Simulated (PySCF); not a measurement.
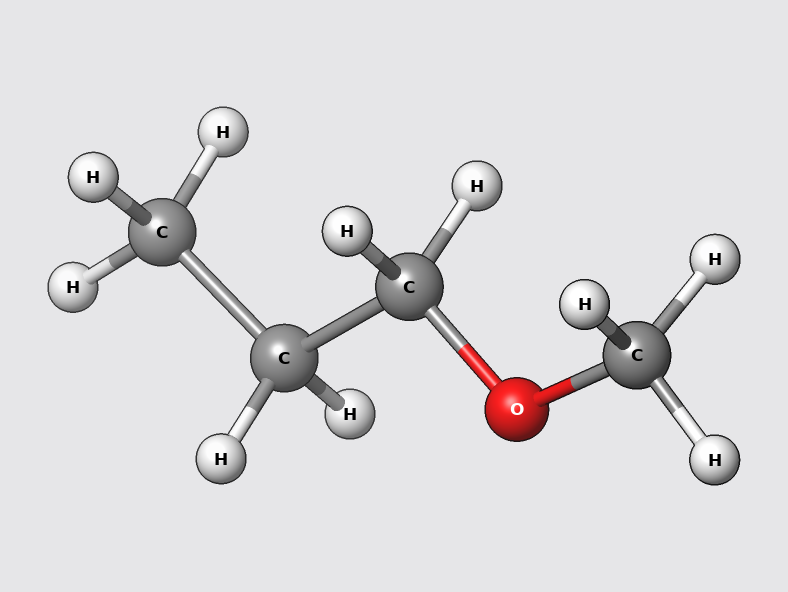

The picture shows a molecular structure as a ball-and-stick model.

The computed structure is the end point of a PBE0-D3(BJ)/def2-SVP optimisation. No frequency run is at hand to confirm it as a minimum.

### Which formula does it have?

C4H10O, 15 atoms: 4 carbon, 10 hydrogen and 1 oxygen.

### Describe its rings.

It has no ring.

### Which point group does it belong to?

Cs.

Timing: the PBE0-D3(BJ)/def2-SVP geometry optimisation behind this (15 atoms in its input) needed 27 s on one thread of Arm Neoverse V1, with a peak memory of 0.49 GiB. The host was shared, so the time is rough.
